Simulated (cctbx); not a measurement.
# Structure factors of HfO₂: free atoms against the crystal

HfO₂ in the tetragonal space group P4₂/nmc, a = 3.607 Å and c = 5.217 Å. Static structure factors of the conventional cell, from a PBE density from GPAW (a 550 eV cutoff and 5 × 5 × 4 k-points), are set against those of free spherical atoms at the same places. The geometry is the one relaxed with PBE. The right panel gives the relative changes of the structure factors for X-rays and for electrons, without the weakest reflections.

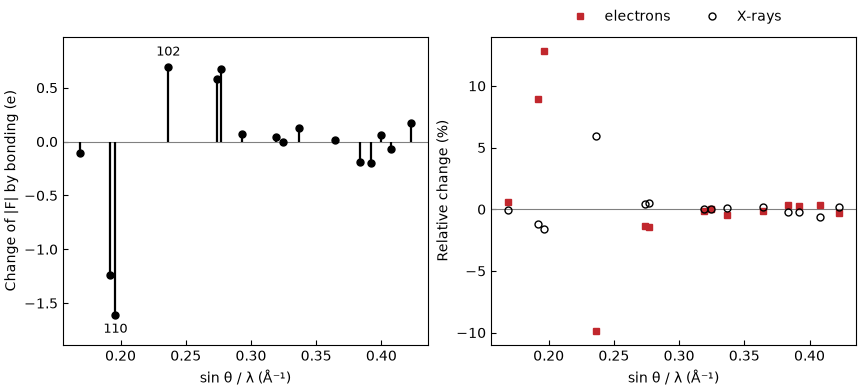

Among the reflections shown the largest change is on 110: |F| goes from 99.51 to 97.90 e, a change of −1.6 %. Electrons feel the nuclei and the electrons together, and at low angles the two nearly cancel, so the same change of density weighs more: for electrons the structure factor of 110 changes by 12.9 %, for X-rays by −1.6 %.

| reflection | d (Å) | free atoms (e) | crystal (e) | change (e) |
| --- | --- | --- | --- | --- |
| 101 | 2.967 | 125.96 | 125.86 | −0.102 |
| 002 | 2.608 | 104.10 | 102.86 | −1.240 |
| 110 | 2.550 | 99.51 | 97.90 | −1.609 |
| 102 | 2.114 | 11.62 | 12.32 | 0.694 |
| 112 | 1.824 | 125.78 | 126.36 | 0.585 |
| 200 | 1.804 | 128.51 | 129.18 | 0.672 |
| 201 | 1.704 | 0.00 | 0.07 | 0.072 |
| 103 | 1.566 | 105.38 | 105.43 | 0.044 |

Pure HfO₂ takes this form only at high temperature.

Unless a measurement is named, the values are calculated.

Measured cost of this study's runs, whether or not they are used above (HfO2), on shared hosts:

| program | run | level | atoms | k-mesh | cutoff | hardware | wall time |
| --- | --- | --- | --- | --- | --- | --- | --- |
| GPAW | SCF and density | PBE | 6 | 5×5×4 | 550 eV | 8 MPI ranks of Arm Neoverse N1 | 15 s |
| cctbx | structure factors | – | – | – | – | 1 thread of Arm Neoverse N1 | 0.46 s |

Each time is that of one step. Some steps read the files of earlier runs, which need not all be listed here.
